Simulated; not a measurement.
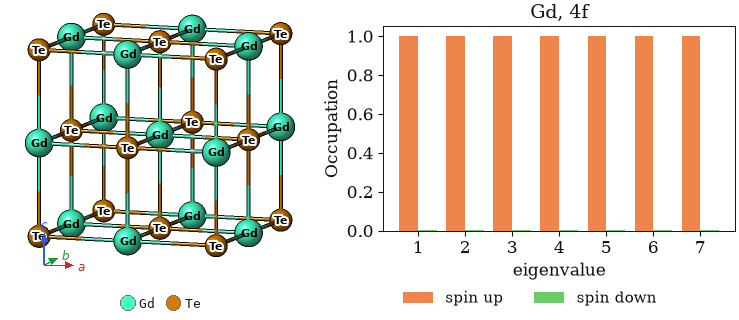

Eigenvalues of the local occupation matrix of the f shell (Löwdin-orthogonalised atomic projectors). The structure is drawn too.

System: GdTe, space group Fm-3m, 2 atoms in the cell, rocksalt type.

```cif
data_structure
_symmetry_space_group_name_H-M 'P 1'
_symmetry_Int_Tables_number 1
_cell_length_a 4.4086
_cell_length_b 4.4086
_cell_length_c 4.4086
_cell_angle_alpha 60.000
_cell_angle_beta 60.000
_cell_angle_gamma 60.000
_cell_volume 60.59
loop_
_atom_site_label
_atom_site_type_symbol
_atom_site_fract_x
_atom_site_fract_y
_atom_site_fract_z
_atom_site_occupancy
Gd1 Gd 0.50000 0.50000 0.50000 1
Te1 Te 0.00000 0.00000 0.00000 1
```

Computed with an electronic-structure code: DFT PBE+U, scalar-relativistic, plane waves, PAW, Ueff = 6 eV on Gd f, spin-polarised, 6×6×6 k mesh, Gaussian smearing of 0.05 eV.

Q: How many states of the shell are filled, counting eigenvalues over 0.6?

A: Counting eigenvalues over 0.6 as filled, Gd has 7 filled f states (f⁷), 7 up and 0 down; the eigenvalues sum to 7.0.

The structure was built from a prototype or by substitution, so it need not be a known phase. The k mesh is coarse for this system. Spin-orbit coupling is left out, which matters for Gd. Open shells can settle in several states, and this one need not be the lowest.

Timing: the PBE+U single point behind this (2 atoms in its input) took 3.9 s of wall time on 2 threads of Arm Neoverse V1, with a peak memory of 0.38 GiB. Launch command: `dft run input.yaml --threads 2 --pin off --max-ram 2662MiB --backend cpu --events-out ev --progress --plain --runs-dir out`. The host was shared, and the program was a development build.
